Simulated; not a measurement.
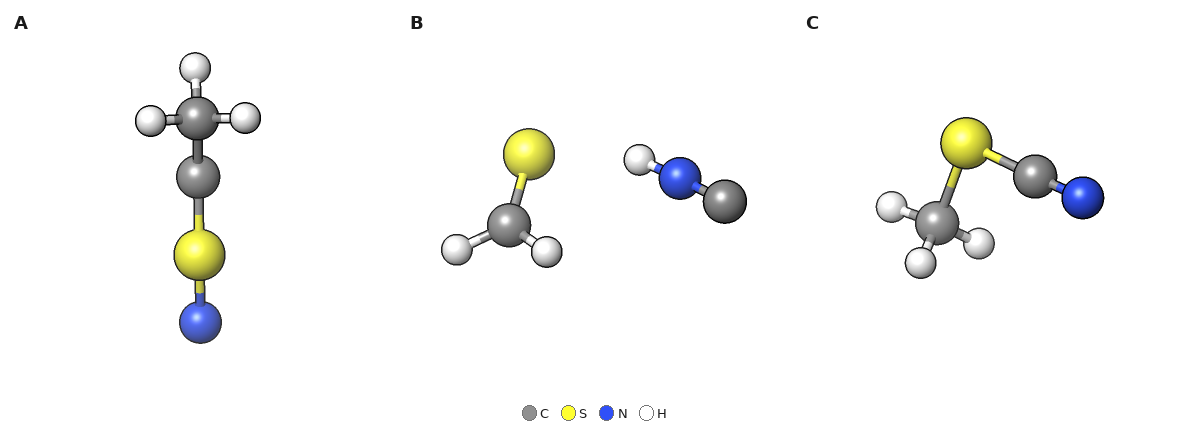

3 stationary structures of one formula. Geometries: PBE0-D4/def2-TZVP. Electronic energies: B3LYP-D4/def2-TZVPP, without zero-point energy. No frequency run is at hand to confirm each as a minimum. Each is one conformer, not always the lowest.

Which structure is the most stable?

Answer. C is lowest (Cs); B lies 38.3 kcal/mol above it (Cs), A lies 110.0 kcal/mol above it.

Cost: 3 timed runs behind this (B3LYP-D4/def2-TZVPP; inputs of 7 atoms) needed 2.1 s of wall time each, on 2 threads of Arm Neoverse V2. The hosts were shared with other jobs. The program was a development build.
